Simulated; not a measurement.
## Geometry relaxation, with input and output: SiH3O

The run: geometry relaxation of SiH3O, multiplicity 2. Method and program: r2SCAN/def2-SVP, UKS.

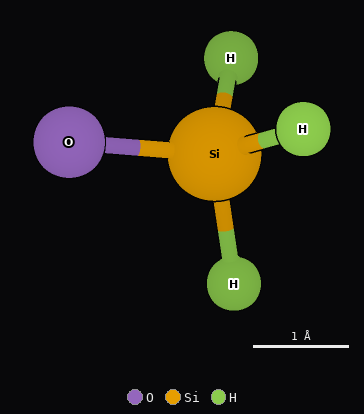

Figure 1. The starting structure (ball-and-stick view, seen at a tilt). Bond lengths as drawn: H–Si 1.48 Å and O–Si 1.66 Å.

**The input**
```yaml
crystal:
  periodic: [false, false, false]
  atoms:
    - {symbol: O, position_ang: [0.726600, -0.084400, 0.064800]}
    - {symbol: Si, position_ang: [-0.345100, 1.014900, -0.568200]}
    - {symbol: H, position_ang: [-1.234600, 1.517600, 0.506100]}
    - {symbol: H, position_ang: [0.469500, 2.116500, -1.124900]}
    - {symbol: H, position_ang: [-1.146900, 0.370000, -1.635500]}
basis:
  gaussian:
    orbitals: def2-SVP
magnetization:
  spin_polarized: true
  initial_magnetization: 1
hamiltonian:
  xc: {name: r2SCAN}
relax: {}
```

Machine: 1 thread of Intel Xeon @ 2.90GHz (Ice Lake), 64 GiB of memory available, shared host.

Launch command:
```bash
dft run input.yaml --threads 1 --pin off --max-ram 3480MiB --events-out events.jsonl --progress --plain --runs-dir runs
```

**Log**
```
The last accepted step is kept in runs//last_step.txt (removed where the run ends without a failure and the disk answers)
Functional definition: r2SCAN
  name "r2SCAN"
  parameter k0 = 0.174
  parameter k1 = 0.065
  parameter a1 = 4.9479
  exchange = r2scan_x(k0 = k0, k1 = k1, a1 = a1)
  correlation = r2scan_c
513 factors; their error is unknown
mean field evaluation 1: about -9961.4108 eV, gradient 3.1e1 eV
mean field evaluation 2: about -9927.5714 eV, gradient 9.0e1 eV
mean field evaluation 4: about -9965.7727 eV, gradient 2.6e0 eV
mean field evaluation 8: about -9965.7735 eV, gradient 6.4e-2 eV
mean field evaluation 16: about -9965.7736 eV, gradient 1.3e-3 eV
mean field evaluation 32: about -9965.7736 eV, gradient 1.7e-5 eV
mean field evaluation 64: about -9965.7300 eV, gradient 3.1e0 eV
mean field -9965.77357720 eV, -366.2354239181 hartree, gradient 1.3e-7 eV, S^2 0.754982; 3 other end points of the search recorded, 0 dependent functions left out
the calculation of the forces begins
reference -9965.77358532 eV, -366.2354242165 hartree; 13, 12 occupied and 34, 35 virtual orbitals, 513 factors
relax step   1: F+E_penalty+E_count = -9965.77357720 eV  Δ(F+E_penalty+E_count) = +0.000e0 eV  max|allowed force component| = 5.790e-1 eV/Å  Δτ_max = 0.0000 Å  (181 SCF iters, accepted)
these checks for a lower state are left out or cut short: starts, cluster_reference, orbital_swaps, neighbouring_geometries, increment
513 factors; their error is unknown
mean field -9965.80694102 eV, -366.2366500159 hartree, gradient 5.5e-6 eV, S^2 0.755395; 0 other end points of the search recorded, 0 dependent functions left out
the calculation of the forces begins
reference -9965.80694915 eV, -366.2366503146 hartree; 13, 12 occupied and 34, 35 virtual orbitals, 513 factors
relax step   2: F+E_penalty+E_count = -9965.80694102 eV  Δ(F+E_penalty+E_count) = -3.336e-2 eV  max|allowed force component| = 2.129e-1 eV/Å  Δτ_max = 0.0469 Å  (51 SCF iters, accepted)
these checks for a lower state are left out or cut short: starts, cluster_reference, orbital_swaps, neighbouring_geometries, increment
513 factors; their error is unknown
mean field -9965.81160879 eV, -366.2368215534 hartree, gradient 1.1e-5 eV, S^2 0.755515; 0 other end points of the search recorded, 0 dependent functions left out
the calculation of the forces begins
reference -9965.81161692 eV, -366.2368218521 hartree; 13, 12 occupied and 34, 35 virtual orbitals, 513 factors
relax step   3: F+E_penalty+E_count = -9965.81160879 eV  Δ(F+E_penalty+E_count) = -4.668e-3 eV  max|allowed force component| = 4.337e-2 eV/Å  Δτ_max = 0.0286 Å  (47 SCF iters, accepted)
these checks for a lower state are left out or cut short: starts, cluster_reference, orbital_swaps, neighbouring_geometries, increment
513 factors; their error is unknown
mean field -9965.81176705 eV, -366.2368273694 hartree, gradient 9.9e-6 eV, S^2 0.755515; 0 other end points of the search recorded, 0 dependent functions left out
the calculation of the forces begins
reference -9965.81177518 eV, -366.2368276681 hartree; 13, 12 occupied and 34, 35 virtual orbitals, 513 factors
relax step   4: F+E_penalty+E_count = -9965.81176705 eV  Δ(F+E_penalty+E_count) = -1.583e-4 eV  max|allowed force component| = 2.623e-2 eV/Å  Δτ_max = 0.0038 Å  (44 SCF iters, accepted)
these checks for a lower state are left out or cut short: starts, cluster_reference, orbital_swaps, neighbouring_geometries, increment
513 factors; their error is unknown
mean field evaluation 96: about -9965.8472 eV, gradient 7.4e-2 eV
mean field -9965.81179125 eV, -366.2368282585 hartree, gradient 2.8e-6 eV, S^2 0.755529; 0 other end points of the search recorded, 0 dependent functions left out
the calculation of the forces begins
reference -9965.81179938 eV, -366.2368285572 hartree; 13, 12 occupied and 34, 35 virtual orbitals, 513 factors
relax step   5: F+E_penalty+E_count = -9965.81179125 eV  Δ(F+E_penalty+E_count) = -2.419e-5 eV  max|allowed force component| = 6.326e-3 eV/Å  Δτ_max = 0.0011 Å  (46 SCF iters, accepted)
513 factors; their error is unknown
mean field evaluation 128: about -9965.8118 eV, gradient 1.1e-4 eV
```

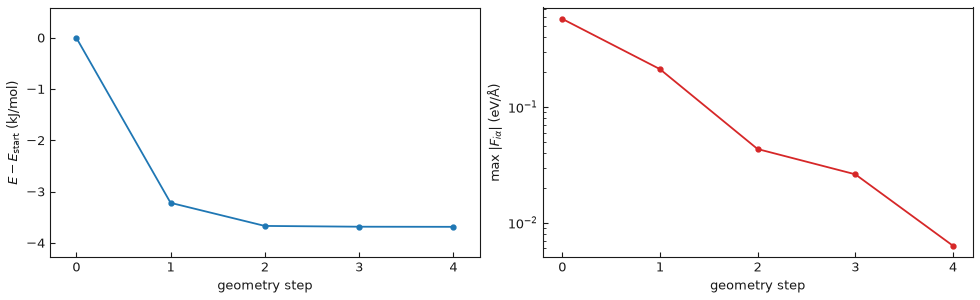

Figure 2. Progress of the relaxation, step by step (the first geometry is step 0 here and step 1 in the log).

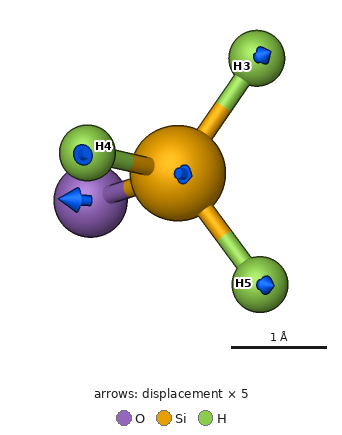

Figure 3. The starting structure with the displacements as blue arrows, magnified 5 times (ball-and-stick view, seen at a tilt). The two geometries are laid on each other by the best rigid fit. Over 4 geometry steps the energy falls by 3.69 kJ/mol. The largest force component goes from 0.58 to 0.0063 eV/Å. The atom that moves furthest after the best rigid fit is O1 (0.075 Å). Largest moves by element: O 0.075 Å, H 0.055 Å, Si 0.046 Å. Distances before and after: Si2–H4 1.479 → 1.503 Å, O1–Si2 1.661 → 1.672 Å, Si2–H3 1.483 → 1.493 Å. Among the angles that change: O1–Si2–H4 106.3° → 100.3°, O1–Si2–H3 109.6° → 113.4°. (Atoms are counted from 1 in the order of the input.)

```
mean field -9965.81179125 eV, -366.2368282585 hartree, gradient 2.8e-6 eV, S^2 0.755529; 4 other end points of the search recorded, 0 dependent functions left out
the calculation of the forces begins
reference -9965.81179938 eV, -366.2368285572 hartree; 13, 12 occupied and 34, 35 virtual orbitals, 513 factors
Total energy: -9965.81179938 eV, -366.2368285572 hartree
Atom 0 at     0.793769    -0.053839     0.051137 Å, force    -0.004922     0.002309    -0.001290 eV/Å
Atom 1 at    -0.372432     0.981895    -0.551538 Å, force     0.006326     0.001395    -0.000780 eV/Å
Atom 2 at    -1.269423     1.543252     0.501322 Å, force    -0.001169    -0.001783     0.001509 eV/Å
Atom 3 at     0.498537     2.076223    -1.102219 Å, force     0.000982     0.000235    -0.000048 eV/Å
Atom 4 at    -1.180950     0.387069    -1.656401 Å, force    -0.001218    -0.002156     0.000610 eV/Å
Dipole moment:    -0.251667     0.217502    -0.126828 e Å
```

**Trajectory as extended XYZ (Å, eV, eV/Å), 5 frames, from step=1 to step=5**
```
5
Properties=species:S:1:pos:R:3:forces:R:3 step=1 energy=-9965.77358
O     0.7266   -0.0844    0.0648    0.5790  -0.2245   0.1445
Si   -0.3451    1.0149   -0.5682   -0.5463  -0.2629   0.1188
H    -1.2346    1.5176    0.5061   -0.1649   0.2165   0.0682
H     0.4695    2.1165   -1.1249    0.2853   0.2129  -0.1027
H    -1.1469    0.3700   -1.6355   -0.1532   0.0581  -0.2288
5
Properties=species:S:1:pos:R:3:forces:R:3 step=2 energy=-9965.80694
O     0.7720   -0.0733    0.0608    0.1405  -0.0100   0.0110
Si   -0.3619    0.9879   -0.5544   -0.2129  -0.0832   0.0363
H    -1.2515    1.5440    0.5070   -0.0411   0.0074  -0.0182
H     0.4738    2.0926   -1.1120    0.1554   0.0682  -0.0302
H    -1.1629    0.3834   -1.6591   -0.0419   0.0177   0.0011
5
Properties=species:S:1:pos:R:3:forces:R:3 step=3 energy=-9965.81161
O     0.7946   -0.0575    0.0532   -0.0412   0.0434  -0.0251
Si   -0.3701    0.9821   -0.5516    0.0050  -0.0111   0.0063
H    -1.2706    1.5428    0.5003    0.0205  -0.0087  -0.0050
H     0.4978    2.0795   -1.1040   -0.0041  -0.0235   0.0125
H    -1.1822    0.3877   -1.6556    0.0199  -0.0001   0.0113
5
Properties=species:S:1:pos:R:3:forces:R:3 step=4 energy=-9965.81177
O     0.7935   -0.0544    0.0515   -0.0215   0.0183  -0.0108
Si   -0.3729    0.9825   -0.5519    0.0262  -0.0172   0.0104
H    -1.2689    1.5435    0.5023   -0.0022  -0.0034  -0.0051
H     0.4982    2.0766   -1.1025    0.0001   0.0001  -0.0001
H    -1.1804    0.3865   -1.6571   -0.0026   0.0022   0.0055
5
Properties=species:S:1:pos:R:3:forces:R:3 step=5 energy=-9965.81179
O     0.7938   -0.0538    0.0511   -0.0049   0.0023  -0.0013
Si   -0.3724    0.9819   -0.5515    0.0063   0.0014  -0.0008
H    -1.2694    1.5433    0.5013   -0.0012  -0.0018   0.0015
H     0.4985    2.0762   -1.1022    0.0010   0.0002   0.0000
H    -1.1809    0.3871   -1.6564   -0.0012  -0.0022   0.0006
```

**Results in brief**

| quantity | value |
| --- | --- |
| outcome | converged |
| total energy | −366.236829 hartree |
| basis functions | 47 |
| largest force | 0.007 eV/Å |
| ⟨S²⟩ | 0.756 |
| SCF solution under orbital rotations | stable |
| dipole moment | 1.71 D |
| wall time | 24 s |
| peak memory | 0.15 GiB |
